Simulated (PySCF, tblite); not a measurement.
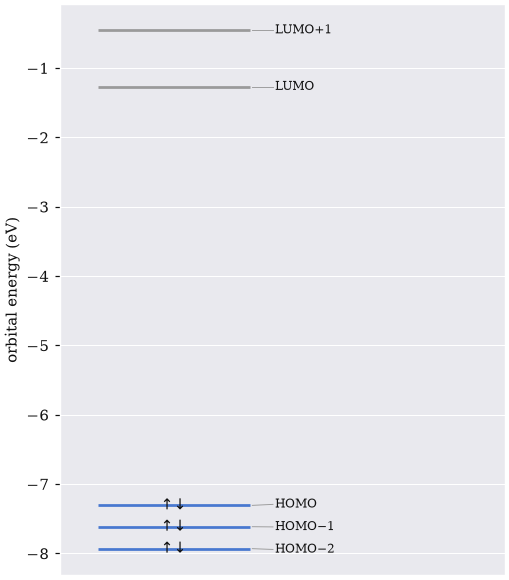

Kohn-Sham orbital energies near the frontier, B3LYP/def2-SVPD with PySCF 2.14.0, at a GFN2-xTB geometry (a minimum by its frequencies), isolated molecule; empty levels in grey, levels within 0.03 eV side by side.

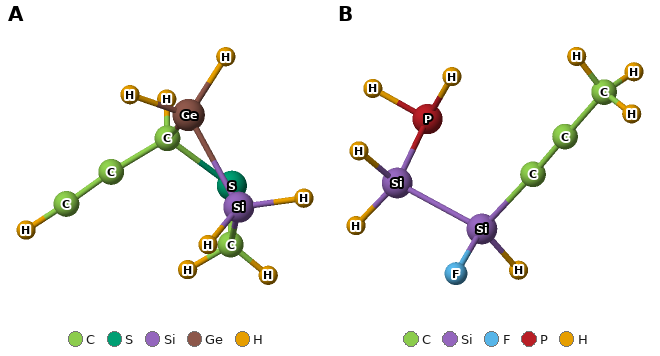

Question: Which molecule has this level scheme? The candidates are drawn in the second picture.

Answer: Structure B, C₃H₈FPSi₂, SMILES CC#C[Si@@H](F)[SiH2]P. HOMO −7.31 eV, LUMO −1.27 eV, separation 6.04 eV.

Known limits of this run: the tight-binding geometry is rougher than a DFT one and adds to the error; one conformer of a flexible molecule.

Timing: 4 timed runs behind this (inputs of 15 atoms) needed 0.57 to 51 s of wall time each, on one thread of Arm Neoverse V1 or Arm Neoverse V2. The hosts were shared, so the times are rough.
